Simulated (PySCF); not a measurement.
# NMR shielding calculation of CH8GeOSi

System: CH8GeOSi, SMILES CO[SiH2][GeH3].
Method: GIAO PBE0/pcSseg-1 NMR shielding, non-relativistic, gas phase (PySCF 2.14.0).

The geometry comes from this level: GFN2-xTB, NEB image 6 of 0 to 8. It belongs to a series of runs on one base structure; here: NEB image 6 of 0 to 8. Figures and captions count atoms from 1; the log counts them from 0 in places.

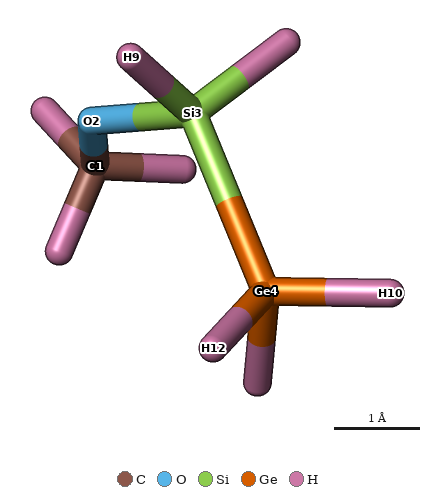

Figure 1. The input geometry (stick view, seen at a tilt; atoms are numbered from 1 in the order of the input). Sticks mark near contacts. Bond lengths as drawn: C–H 1.09 Å, C–O 1.40 Å, Ge–H 1.50 to 1.51 Å, Ge–Si 2.34 Å, H–Si 1.45 to 1.47 Å and O–Si 1.62 Å.

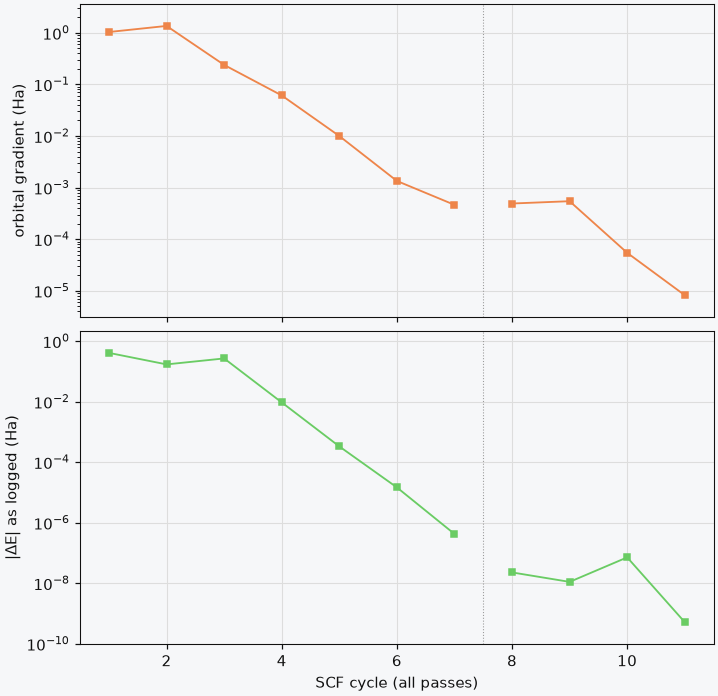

Figure 2. Convergence of the self-consistent field: orbital gradient and size of the energy change against the SCF cycle. The dotted line marks the change from a coarse to the final integration grid. The first 7 cycles use a coarse grid, the final grid takes over at cycle 8, and the field converges after 11 cycles in all.

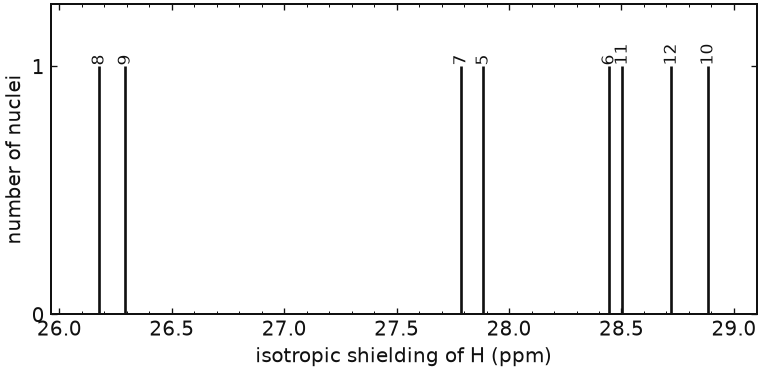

Figure 3. Isotropic shieldings of the hydrogen nuclei in this fixed geometry, labelled by atom number; shielding grows to the right, so chemical shift grows to the left. The least shielded is H8 (26.2 ppm), the most shielded H10 (28.9 ppm).

The input and output of the run follow.

## Input file
```
{"job": {"kind": "nmr", "xc": "PBE0", "basis": "pcSseg-1", "pop": false}, "charge": 0, "multiplicity": 1}
C      1.944500     0.544900    -0.060900
O      1.173000    -0.201900     0.829800
Si    -0.172200    -1.054200     0.541000
Ge    -1.913800     0.266900    -0.298700
H      1.706600     1.607900     0.034200
H      1.779300     0.236000    -1.095300
H      2.996200     0.394200     0.188400
H      0.102400    -2.129700    -0.423500
H     -0.410900    -1.567500     1.879700
H     -2.835100    -0.423000    -1.263400
H     -1.501600     1.492700    -1.071200
H     -2.867200     0.833100     0.713800
```

The first line tells a small driver script what to run in PySCF; the rest is the geometry in Å.

Run as:
```bash
OMP_NUM_THREADS=1 python <driver script> task.json out
```

## Output
```
coarse grid: 43968 points
cycle   1  E = -2483.7739893519  dE = -4.072e-01  |g| = 1.036e+00  |ddm| = 3.091e+00
cycle   2  E = -2483.6041533446  dE =  1.698e-01  |g| = 1.358e+00  |ddm| = 1.683e+00
cycle   3  E = -2483.8713419191  dE = -2.672e-01  |g| = 2.383e-01  |ddm| = 1.338e+00
cycle   4  E = -2483.8807558961  dE = -9.414e-03  |g| = 6.104e-02  |ddm| = 1.962e-01
cycle   5  E = -2483.8810867971  dE = -3.309e-04  |g| = 9.983e-03  |ddm| = 4.331e-02
cycle   6  E = -2483.8811014269  dE = -1.463e-05  |g| = 1.344e-03  |ddm| = 1.049e-02
cycle   7  E = -2483.8811018502  dE = -4.233e-07  |g| = 4.626e-04  |ddm| = 1.791e-03
final grid: 90360 points
cycle   8  E = -2483.8811220801  dE = -2.267e-08  |g| = 4.908e-04  |ddm| = 1.602e-03
cycle   9  E = -2483.8811220690  dE =  1.104e-08  |g| = 5.442e-04  |ddm| = 8.740e-04
cycle  10  E = -2483.8811221403  dE = -7.129e-08  |g| = 5.436e-05  |ddm| = 4.753e-04
cycle  11  E = -2483.8811221408  dE = -5.148e-10  |g| = 8.199e-06  |ddm| = 4.137e-05
converged SCF energy = -2483.8811221408

GIAO shielding tensors (ppm)
atom      isotropic    diamagn.    paramagn.     s11        s22        s33       span
  0 C      132.899     243.718    -110.820    106.377    107.880    184.439     78.063
  1 O      358.811     395.248     -36.437    298.132    385.457    392.844     94.711
  2 Si     370.913     879.042    -508.129    299.509    341.694    471.537    172.028
  3 Ge    1742.971    2759.166   -1016.195   1715.348   1749.898   1763.668     48.320
  4 H       27.885      29.459      -1.574     23.904     25.755     33.996     10.092
  5 H       28.445      29.936      -1.491     24.614     26.508     34.213      9.598
  6 H       27.786      27.533       0.253     23.336     25.482     34.541     11.205
  7 H       26.177      28.706      -2.529     21.593     25.743     31.195      9.602
  8 H       26.294      28.688      -2.395     22.143     25.445     31.293      9.150
  9 H       28.885      29.861      -0.976     22.369     23.124     41.162     18.793
 10 H       28.504      30.684      -2.181     22.120     23.566     39.825     17.704
 11 H       28.722      29.937      -1.215     22.304     22.881     40.981     18.677
```

## Results in brief

- outcome: converged
- total energy: −2483.881122 hartree
- HOMO: −7.77 eV
- LUMO: −0.38 eV
- dipole moment: 1.19 D
- isotropic shielding, C: 132.9 ppm
- isotropic shielding, O: 358.8 ppm
- isotropic shielding, Si: 370.9 ppm
- isotropic shielding, Ge: 1743.0 ppm
- isotropic shielding, H: 26.2 to 28.9 ppm
- hardware: 1 CPU thread, shared host
- wall time: 34 s
- peak memory: 0.83 GiB

## Notes

Spin–orbit coupling is left out, which matters for the heavy atoms.

Hardware: one thread of Intel Xeon at 2.5 GHz. The machine was shared with other jobs.
